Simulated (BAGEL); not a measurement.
# SiH2F− (SMILES F[SiH2-]): RI-MP2/cc-pVTZ (density fitting with qzvpp-jkfit)

What is the energy change on altering one bond length of SiH2F− at RI-MP2/cc-pVTZ (density fitting with qzvpp-jkfit)? 

Program for the calculation: BAGEL 1.2.2.

6 further runs of the same task are left out: 6 set aside as unsound or not needed.

## Step 1: The structure to begin with

The species is SiH2F− (4 atoms), meant as a singlet with charge -1. SMILES: `F[SiH2-]`. The shape is that of a GFN2-xTB optimisation.

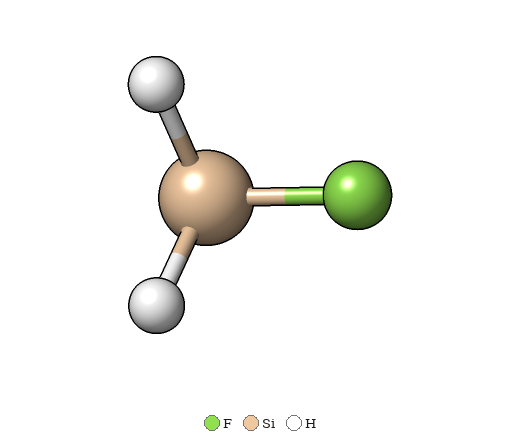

The structure, seen from a chosen angle (fluorine green, silicon light orange, hydrogen white).

## Step 2: The energy at RI-MP2/cc-pVTZ (density fitting with qzvpp-jkfit)

The input, input.json:

```json
{ "bagel" : [

{
  "title" : "molecule",
  "basis" : "cc-pvtz.json",
  "df_basis" : "qzvpp-jkfit",
  "angstrom" : true,
  "geometry" : [
    { "atom" : "F", "xyz" : [       1.224230,       0.690850,      -0.383870 ] },
    { "atom" : "Si", "xyz" : [      -0.114010,      -0.391590,      -0.440070 ] },
    { "atom" : "H", "xyz" : [      -1.185360,       0.658330,      -0.143280 ] },
    { "atom" : "H", "xyz" : [       0.075140,      -0.957590,       0.967210 ] }
  ]
},

{ "title" : "hf", "charge" : -1 },

{ "title" : "mp2", "charge" : -1, "ncore" : 6 }

]}
```

The basis set cc-pVTZ is read from a file made from the Basis Set Exchange's data (not shown).

Launch:

```
$ BAGEL_NUM_THREADS=1 BAGEL input.json > input.out
```

Log:

```text
* using 1 threads per process

  ===============================================================
  ===============================================================

  *** Geometry ***

  { "atom" : "F", "xyz" : [      2.313459,      1.305517,     -0.725409 ] },
  { "atom" : "Si", "xyz" : [     -0.215448,     -0.739998,     -0.831612 ] },
  { "atom" : "H", "xyz" : [     -2.240006,      1.244063,     -0.270760 ] },
  { "atom" : "H", "xyz" : [      0.141994,     -1.809583,      1.827762 ] },

  Number of auxiliary basis functions:      241

  Since a DF basis is specified, we compute 2- and 3-index integrals:
    o Being stored without compression. Storage requirement is 0.016 GB

  Number of basis functions:       92
  Number of electrons      :       25

    * METHOD: MOLECULE                             0.06

  *** RHF ***

  === Nuclear Repulsion ===
    52.5694506302

      * DIIS with orbital gradients will be used.

  === RHF iteration (cc-pvtz.json) ===
      0       -389.40899859          0.01863638           0.01
      1       -389.51699917          0.01389114           0.01
      2       -389.60109981          0.00145123           0.01
      3       -389.60256202          0.00034007           0.01
      4       -389.60268706          0.00011590           0.01
      5       -389.60270502          0.00003780           0.01
      6       -389.60270723          0.00001037           0.01
      7       -389.60270739          0.00000407           0.01
      8       -389.60270741          0.00000128           0.01
      9       -389.60270741          0.00000027           0.01
     10       -389.60270741          0.00000007           0.01
     11       -389.60270741          0.00000002           0.01
     12       -389.60270741          0.00000001           0.01
    * SCF iteration converged.

    * Permanent dipole moment:
           (   -0.337572,    -0.359058,    -0.140626) a.u.

    * METHOD: HF                                   0.25

  *** RHF ***

  === Nuclear Repulsion ===
    52.5694506302

      * DIIS with orbital gradients will be used.

  === RHF iteration (cc-pvtz.json) ===
      0       -389.60270741          0.00000000           0.01
    * SCF iteration converged.

    * Permanent dipole moment:
           (   -0.337572,    -0.359058,    -0.140626) a.u.

  === DF-MP2 calculation ===

    * freezing 6 orbitals
    * 3-index integral transformation done
    * assembly done

      MP2 correlation energy:   -0.3894186421      0.01

      MP2 total energy:       -389.9921260532

    * METHOD: MP2                                  0.04

  ===============================================================
```

It took 0.48 s on 1 thread of Arm Neoverse V2, shared host.

## Step 3: The distorted shape, same level

The input, job.json:

```json
{ "bagel": [

{
  "title": "molecule",
  "basis": "cc-pvtz.json",
  "df_basis": "qzvpp-jkfit",
  "angstrom": true,
  "geometry": [
    { "atom": "F", "xyz": [    1.893357,    1.232076,   -0.355770 ] },
    { "atom": "Si", "xyz": [   -0.114010,   -0.391590,   -0.440070 ] },
    { "atom": "H", "xyz": [   -1.185360,    0.658330,   -0.143280 ] },
    { "atom": "H", "xyz": [    0.075140,   -0.957590,    0.967210 ] }
  ]
},
{ "title": "hf", "charge": -1 },
{ "title": "mp2", "charge": -1, "ncore": 6 }

]}
```

The basis set cc-pVTZ is read from a file made from the Basis Set Exchange's data (not shown).

Launch:

```
$ BAGEL_NUM_THREADS=1 BAGEL job.json > job.out
```

Log:

```text
* using 1 threads per process

  ===============================================================
  ===============================================================

  *** Geometry ***

  { "atom" : "F", "xyz" : [      3.577926,      2.328286,     -0.672308 ] },
  { "atom" : "Si", "xyz" : [     -0.215448,     -0.739998,     -0.831612 ] },
  { "atom" : "H", "xyz" : [     -2.240006,      1.244063,     -0.270760 ] },
  { "atom" : "H", "xyz" : [      0.141994,     -1.809583,      1.827762 ] },

  Number of auxiliary basis functions:      241

  Since a DF basis is specified, we compute 2- and 3-index integrals:
    o Being stored without compression. Storage requirement is 0.016 GB

  Number of basis functions:       92
  Number of electrons      :       25

    * METHOD: MOLECULE                             0.06

  *** RHF ***

  === Nuclear Repulsion ===
    38.7648079405

      * DIIS with orbital gradients will be used.

  === RHF iteration (cc-pvtz.json) ===
      0       -389.26540337          0.01866548           0.01
      1       -389.33553928          0.01837585           0.01
      2       -389.52158291          0.00161919           0.01
      3       -389.52386576          0.00053673           0.01
      4       -389.52430032          0.00023788           0.01
      5       -389.52440937          0.00009606           0.01
      6       -389.52442821          0.00002204           0.01
      7       -389.52442891          0.00000958           0.01
      8       -389.52442903          0.00000347           0.01
      9       -389.52442904          0.00000088           0.01
     10       -389.52442905          0.00000028           0.01
     11       -389.52442905          0.00000008           0.01
     12       -389.52442905          0.00000003           0.01
     13       -389.52442905          0.00000001           0.01
     14       -389.52442905          0.00000001           0.01
    * SCF iteration converged.

    * Permanent dipole moment:
           (    1.225491,     0.849535,    -0.155780) a.u.

    * METHOD: HF                                   0.28

  *** RHF ***

  === Nuclear Repulsion ===
    38.7648079405

      * DIIS with orbital gradients will be used.

  === RHF iteration (cc-pvtz.json) ===
      0       -389.52442905          0.00000000           0.01
    * SCF iteration converged.

    * Permanent dipole moment:
           (    1.225491,     0.849535,    -0.155780) a.u.

  === DF-MP2 calculation ===

    * freezing 6 orbitals
    * 3-index integral transformation done
    * assembly done

      MP2 correlation energy:   -0.3914198720      0.01

      MP2 total energy:       -389.9158489179

    * METHOD: MP2                                  0.04

  ===============================================================
```

Run time: 0.5 s. Hardware: 1 thread of Arm Neoverse V2, shared host.

## Step 4: Summary of results

Level: RI-MP2/cc-pVTZ (density fitting with qzvpp-jkfit), 6 core orbitals frozen.

| quantity | value |
| --- | --- |
| first shape: total energy | -389.99213 Eh |
| first shape: correlation energy (6 core orbitals frozen) | -389.4 mEh |
| distorted shape: total energy | -389.91585 Eh |
| distorted shape: correlation energy (6 core orbitals frozen) | -391.4 mEh |
| energy change with the F1–Si2 bond stretched from 1.722 to 2.583 Å | 2.076 eV |

What this shows: With the F1–Si2 bond stretched from 1.722 to 2.583 Å the energy rises by 2.08 eV (200 kJ/mol). The first shape isn't relaxed at this level, so the change isn't measured from a minimum.
